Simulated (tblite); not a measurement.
# Run report: C$_{2}$H$_{5}$B$_{3}$ (charge −1), frequency calculation

C$_{2}$H$_{5}$B$_{3}$, charge −1, multiplicity 2, computed with GFN2-xTB harmonic vibrations, gas phase (tblite 0.8.0).

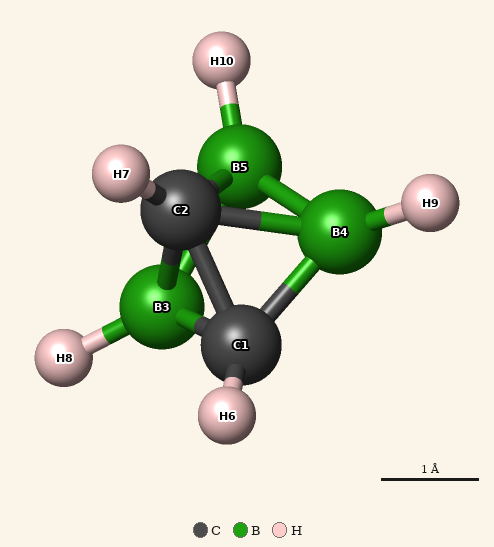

**Figure 1.** The structure as given in the input (ball-and-stick view, seen at a tilt; atoms are numbered from 1 in the order of the input). Bond lengths as drawn: B–B 1.65 Å, B–C 1.57 to 1.68 Å, B–H 1.21 Å, C–C 1.53 Å and C–H 1.09 to 1.10 Å.

Input:
```
{"job": {"kind": "ir", "xc": "GFN2-xTB", "basis": "xTB"}, "charge": -1, "multiplicity": 2}
C      0.414490     0.459730     0.918496
C      0.403683    -0.609968    -0.171197
B      0.428655     1.030228    -0.539700
B     -0.985774    -0.200482     0.683494
B     -0.837418     0.045200    -0.946114
H      1.145682     0.433459     1.736497
H      1.090858    -1.454518    -0.226698
H      1.321000     1.659790    -1.051413
H     -1.599227    -0.879421     1.469643
H     -1.309469    -0.422697    -1.959968
```

The first line tells a small driver script what to run in tblite; the rest is the geometry in Å.

Hardware: 1 CPU thread, shared host.

Launch command:
```bash
OMP_NUM_THREADS=1 python <driver script> task.json out
```

The program's output:
```
mode    cm-1     km/mol
  1     484.2      5.99
  2     494.3      4.28
  3     587.4     10.94
  4     655.4     36.65
  5     680.2     12.16
  6     703.0     30.21
  7     704.6     60.00
  8     773.2     29.75
  9     781.3      3.96
 10     811.9     29.30
 11     851.9      3.51
 12     859.7     36.38
 13     897.2     46.85
 14     966.6     73.59
 15     974.3      0.28
 16    1032.1      6.10
 17    1119.4      1.96
 18    1155.7     28.53
 19    1229.3     45.99
 20    2188.2    719.63
 21    2210.1   1508.88
 22    2265.5    144.15
 23    2817.9    409.24
 24    2883.5    372.93
ZPE 168.236  H(298)-E 182.636  G(298)-E 97.354 kJ/mol  S 286.04 J/(mol K)
```

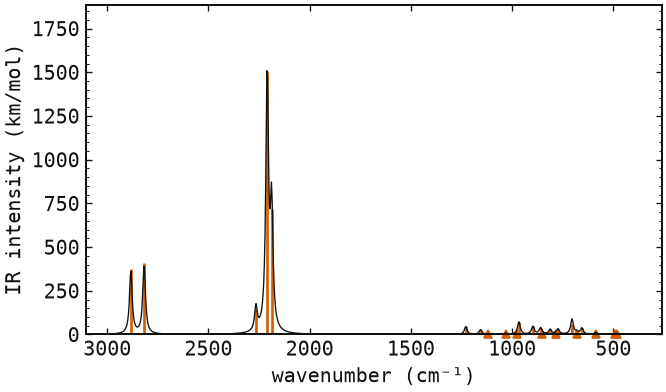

**Figure 2.** Harmonic infrared spectrum, unscaled: sticks (degenerate modes added up, dark ones marked on the axis) with a Lorentzian envelope of 16 cm⁻¹ full width, scaled to the tallest stick. 24 modes from 484 to 2884 cm⁻¹, none imaginary. The strongest line is at 2210 cm⁻¹ (1509 km/mol).

Results in brief:

```csv
quantity,value
outcome,converged
total energy,−287.6889 eV
zero-point energy,40.2090 kcal/mol
peak memory,0.54 GiB
```

The GFN2-xTB harmonic vibrations run behind this (10 atoms in its input) took 0.21 s (wall time) on one thread of Arm Neoverse V1. The machine was shared, so the time is rough.
